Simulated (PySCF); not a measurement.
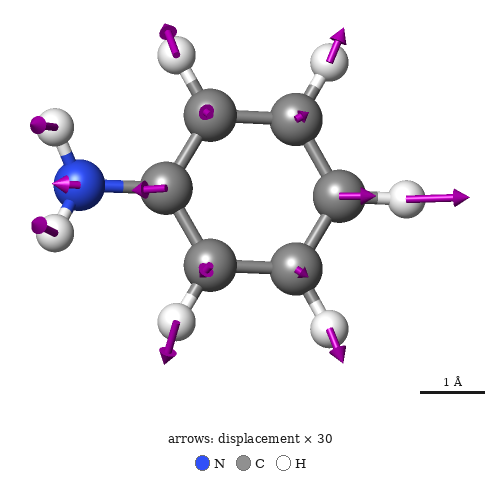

A relaxation of C6H7N. The starting structure is drawn; purple arrows show the displacements, 30 times their true length. The two geometries are superimposed by the best rigid fit.

Style: ball-and-stick. Shown at a tilt.

The start comes from GFN2-xTB.

All numbers below come from PBE0-D3(BJ)/def2-SVP geometry optimisation, gas phase (PySCF 2.14.0, density-fitted response routines). 

### Atoms of which element are displaced furthest, and by how much?

Hydrogen: up to 0.034 Å, against 0.021 Å for carbon.

### Describe the change and its energy.

After 4 geometry steps the energy has fallen by 0.034 eV. The largest force component goes from 0.6 to 0.014 eV/Å. The largest move after the best rigid fit is that of an H atom, 0.034 Å. Largest moves by element: H 0.034 Å, C 0.021 Å, N 0.016 Å. Among the contacts that change: C–H 1.081 → 1.094 Å, C–C 1.395 → 1.406 Å, C–C 1.381 → 1.391 Å, H–N 1.007 → 1.011 Å. The run took of the order of 30 core-seconds on a shared host.
